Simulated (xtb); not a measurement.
**Run report: C$_{2}$H$_{7}$BBrSi (charge −1), energy and gradient calculation**

- system: C$_{2}$H$_{7}$BBrSi, charge −1
- method: GFN0-xTB (xtb 6.7.1)

The geometry comes from this level: GFN2-xTB.

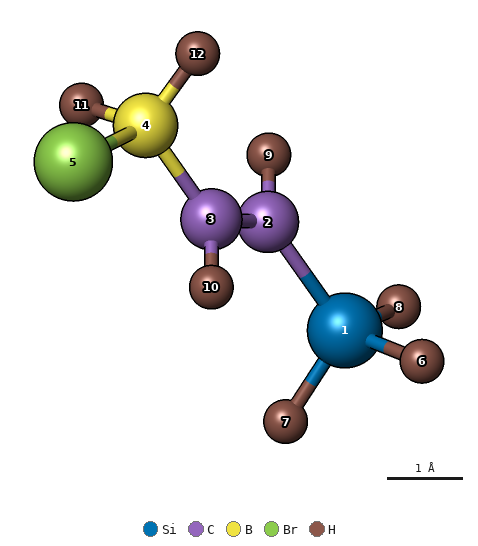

**Figure 1.** The structure (ball-and-stick view, seen at a tilt; atoms are numbered from 1 in the order of the input).

## Key numbers

```csv
quantity,value
outcome,converged
electrons treated,30
total energy,−16.402630 hartree
dispersion energy,−0.003744 hartree
basis functions,46
largest force,0.627 eV/Å
HOMO,−11.17 eV
LUMO,−7.86 eV
hardware,"1 thread of Intel Xeon @ 2.50GHz (Skylake/Cascade Lake), 64 GiB of memory available, shared host"
peak memory,0.069 GiB
```

## Input (geom.xyz)
```
12
C2H7BBrSi
Si    -1.34266     0.51801     1.70436
C     -0.13933    -0.33266     0.57025
C      0.28029     0.14090    -0.60853
B      1.31814    -0.59933    -1.57818
Br     1.59689     0.54744    -3.24648
H     -0.89493     1.84901     2.15570
H     -2.67448     0.72871     1.10670
H     -1.56409    -0.27915     2.92761
H      0.25775    -1.29518     0.88885
H     -0.12714     1.10726    -0.91393
H      0.88952    -1.66508    -1.95277
H      2.40004    -0.71994    -1.05358
```

Launch command:
```bash
xtb geom.xyz --json --grad --gfn 0 -c -1 --parallel 1 | tee geom.out
```

## What the program printed
```
* xtb version 6.7.1
   ID    Z sym.   atoms
    1   14 Si     1
    2    6 C      2, 3
    3    5 B      4
    4   35 Br     5
    5    1 H      6-12

           -------------------------------------------------
          |                Calculation Setup                |
           -------------------------------------------------

          program call               : xtb geom.xyz --json --grad --gfn 0 -c -1 --parallel 1
          coordinate file            : geom.xyz
          omp threads                :                     1

           -------------------------------------------------
          |                 G F N 0 - x T B                 |
           -------------------------------------------------

      * Hamiltonian:
        H0-scaling (s, p, d)           2.000000    2.486800    2.270000
        zeta-weighting                 1.000000
      * Dispersion:
        s8                             2.850000
        a1                             0.800000
        a2                             4.600000
        s9                             0.000000
      * Repulsion:
        kExp                           1.500000
        rExp                           1.000000
      * Coulomb:
        alpha                          0.000000
        third order                    atomic
        anisotropic                    false
      * Polar bond correction:
        rad-shift                      0.053700
        strength                      -0.012900
        en-exp                         3.484700
        en-scale                       0.509700

          ...................................................
          :                      SETUP                      :
          :.................................................:
          :  # basis functions                  46          :
          :  # atomic orbitals                  44          :
          :  # shells                           26          :
          :  # electrons                        30          :
          :  electronic temp.          300.0000000     K    :
          :  accuracy                    1.0000000          :
          :  -> integral cutoff          0.2500000E+02      :
          :  -> integral neglect         0.1000000E-07      :
          ...................................................
  Checking positiv definite overlap ...  done.

         #    Occupation            Energy/Eh            Energy/eV
      -------------------------------------------------------------
         1        2.0000           -0.7291564             -19.8414
       ...           ...                  ...                  ...
         9        2.0000           -0.4726801             -12.8623
        10        2.0000           -0.4718678             -12.8402
        11        2.0000           -0.4430229             -12.0553
        12        2.0000           -0.4404734             -11.9859
        13        2.0000           -0.4268538             -11.6153
        14        2.0000           -0.4145247             -11.2798
        15        2.0000           -0.4103299             -11.1656 (HOMO)
        16                         -0.2889435              -7.8626 (LUMO)
        17                         -0.2325997              -6.3294
        18                         -0.2102342              -5.7208
        19                         -0.2024605              -5.5092
        20                         -0.1781359              -4.8473
       ...                                ...                  ...
        44                          0.8691325              23.6503
      -------------------------------------------------------------
                  HL-Gap            0.1213864 Eh            3.3031 eV
             Fermi-level            0.0000000 Eh            0.0000 eV

 EHT (total)                   0 d,  0 h,  0 min,  0.008 sec
 EHT setup                      ...        0 min,  0.000 sec (  1.522%)
 Coordination number            ...        0 min,  0.000 sec (  0.731%)
 EEQ model density              ...        0 min,  0.000 sec (  1.027%)
 D4 Dispersion                  ...        0 min,  0.000 sec (  2.826%)
 Integral evaluation            ...        0 min,  0.002 sec ( 30.216%)
 Cholesky factorization         ...        0 min,  0.000 sec (  0.877%)
 Zeroth order Hamiltonian       ...        0 min,  0.001 sec ( 11.079%)
 Gradient calculation           ...        0 min,  0.004 sec ( 49.659%)

         :::::::::::::::::::::::::::::::::::::::::::::::::::::
         ::                     SUMMARY                     ::
         :::::::::::::::::::::::::::::::::::::::::::::::::::::
         :: total energy             -16.402629950599 Eh    ::
         :: gradient norm              0.022758982534 Eh/a0 ::
         :: HOMO-LUMO gap              3.303091913393 eV    ::
         ::.................................................::
         :: H0 energy                -15.330506983906 Eh    ::
         :: repulsion energy           0.164935385142 Eh    ::
         :: electrostat energy        -1.220461077714 Eh    ::
         :: -> Gsolv                   0.000000000000 Eh    ::
         ::    -> Gsasa                0.000000000000 Eh    ::
         ::    -> Gshift               0.000000000000 Eh    ::
         :: dispersion energy         -0.003743734612 Eh    ::
         :: short-range corr.         -0.012853539509 Eh    ::
         :: add. restraining           0.000000000000 Eh    ::
         :: total charge              -1.000000000000 e     ::
         :::::::::::::::::::::::::::::::::::::::::::::::::::::

           -------------------------------------------------
          |                Property Printout                |
           -------------------------------------------------

    * Orbital Energies and Occupations

         #    Occupation            Energy/Eh            Energy/eV
      -------------------------------------------------------------
         1        2.0000           -0.7291564             -19.8414
       ...           ...                  ...                  ...
         3        2.0000           -0.6104987             -16.6125
         4        2.0000           -0.5846519             -15.9092
         5        2.0000           -0.5354035             -14.5691
         6        2.0000           -0.5102433             -13.8844
         7        2.0000           -0.4896063             -13.3229
         8        2.0000           -0.4890871             -13.3087
         9        2.0000           -0.4726801             -12.8623
        10        2.0000           -0.4718678             -12.8402
        11        2.0000           -0.4430229             -12.0553
        12        2.0000           -0.4404734             -11.9859
        13        2.0000           -0.4268538             -11.6153
        14        2.0000           -0.4145247             -11.2798
        15        2.0000           -0.4103299             -11.1656 (HOMO)
        16                         -0.2889435              -7.8626 (LUMO)
        17                         -0.2325997              -6.3294
        18                         -0.2102342              -5.7208
        19                         -0.2024605              -5.5092
        20                         -0.1781359              -4.8473
        21                         -0.1377079              -3.7472
        22                         -0.1208824              -3.2894
        23                         -0.1002444              -2.7278
        24                         -0.0998039              -2.7158
        25                         -0.0961914              -2.6175
        26                         -0.0830490              -2.2599
       ...                                ...                  ...
        44                          0.8691325              23.6503
      -------------------------------------------------------------
                  HL-Gap            0.1213864 Eh            3.3031 eV
             Fermi-level            0.0000000 Eh            0.0000 eV

     #   Z          covCN         q      C6AA      α(0)
     1  14 Si       3.642     0.513   137.271    21.685
     2   6 C        2.786    -0.495    45.778    11.047
     3   6 C        2.843    -0.033    30.403     9.008
     4   5 B        3.577    -0.158    40.183    10.241
     5  35 Br       0.862    -0.407   191.874    22.348
     6   1 H        0.915    -0.200    10.825     5.146
     7   1 H        0.915    -0.200    10.834     5.148
     8   1 H        0.914    -0.212    11.769     5.366
     9   1 H        0.925     0.101     1.775     2.084
    10   1 H        0.924     0.042     2.418     2.431
    11   1 H        0.922     0.024     2.667     2.554
    12   1 H        0.922     0.024     2.668     2.554

 Mol. C6AA /au·bohr⁶  :       3627.900702
 Mol. C8AA /au·bohr⁸  :     137359.019812
 Mol. α(0) /au        :         99.612676

Wiberg/Mayer (AO) data.
largest (>0.10) Wiberg bond orders for each atom

 ---------------------------------------------------------------------------
     #   Z sym  total        # sym  WBO       # sym  WBO       # sym  WBO
 ---------------------------------------------------------------------------
     1  14 Si   3.807 --     2 C    0.972     7 H    0.892     6 H    0.892
                             8 H    0.890
     2   6 C    3.903 --     3 C    1.911     1 Si   0.972     9 H    0.951
     3   6 C    3.851 --     2 C    1.911    10 H    0.965     4 B    0.857
     4   5 B    3.257 --     3 C    0.857    11 H    0.836    12 H    0.836
                             5 Br   0.684
     5  35 Br   0.752 --     4 B    0.684
     6   1 H    0.906 --     1 Si   0.892
     7   1 H    0.907 --     1 Si   0.892
     8   1 H    0.903 --     1 Si   0.890
     9   1 H    0.993 --     2 C    0.951
    10   1 H    0.994 --     3 C    0.965
    11   1 H    0.873 --     4 B    0.836
    12   1 H    0.873 --     4 B    0.836
 ---------------------------------------------------------------------------

Topologies differ in total number of bonds
Writing topology from bond orders to xtbtopo.mol

 dipole moment from electron density (au)
     X       Y       Z
  -2.0998  -0.0536   3.5701  total (Debye):   10.528

           -------------------------------------------------
          | TOTAL ENERGY              -16.402629950599 Eh   |
          | GRADIENT NORM               0.022758982534 Eh/α |
          | HOMO-LUMO GAP               3.303091913393 eV   |
           -------------------------------------------------

------------------------------------------------------------------------
------------------------------------------------------------------------
 total:
 *  cpu-time:     0 d,  0 h,  0 min,  0.029 sec
 * ratio c/w:     1.000 speedup
 SCF:
 *  cpu-time:     0 d,  0 h,  0 min,  0.008 sec
 * ratio c/w:     1.000 speedup
```

## Standard error
```
normal termination of xtb
```

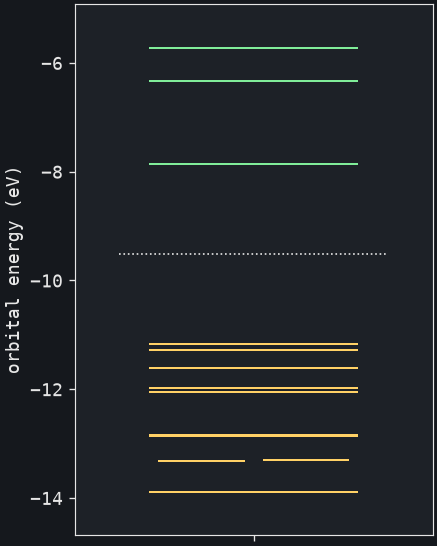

**Figure 2.** Orbital energies near the frontier; the dotted line parts filled from empty levels, and levels within 0.02 eV of each other stand side by side. Highest filled −11.17 eV, lowest empty −7.86 eV, 3.31 eV apart.
